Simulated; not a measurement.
# Mo/GaN/Mo, plane by plane

A film of GaN between Mo on both sides, with empty space beyond the electrodes. The atoms were relaxed with PBE.

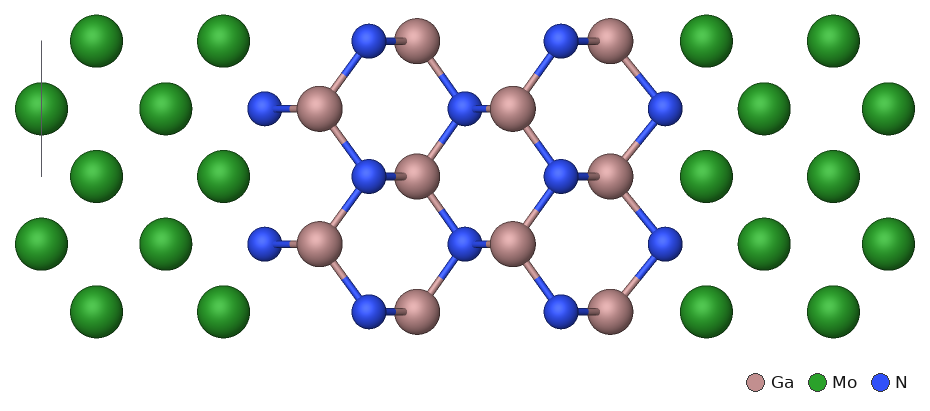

GaN has the zinc-blende structure here. Left to right the picture shows four planes of Mo, nine planes that each hold Ga or N, and four planes of Mo. From its first to its last plane the GaN film measures 9.52 Å. On both sides the electrode's nearest plane stands 0.98 Å away. To share one net in the plane, the materials are stretched (+) or compressed (−) along the interface: Mo by +2.1 %.

```
plane  atoms  distance to the next (Å)
    1   1 Mo                      1.31
    2   1 Mo                      1.65
    3   1 Mo                      1.37
    4   1 Mo                      0.98
    5    1 N                      1.30
    6   1 Ga                      1.17
    7    1 N                      1.15
    8   1 Ga                      1.14
    9    1 N                      1.14
   10   1 Ga                      1.15
   11    1 N                      1.17
   12   1 Ga                      1.30
   13    1 N                      0.98
   14   1 Mo                      1.37
   15   1 Mo                      1.65
   16   1 Mo                      1.31
   17   1 Mo
```

The run (relaxation of atoms, PBE, Ga4Mo8N5, 17 atoms, k-mesh 8×8×1, cutoff 420 eV) took 67 s on 8 threads of Arm Neoverse V2, shared host.
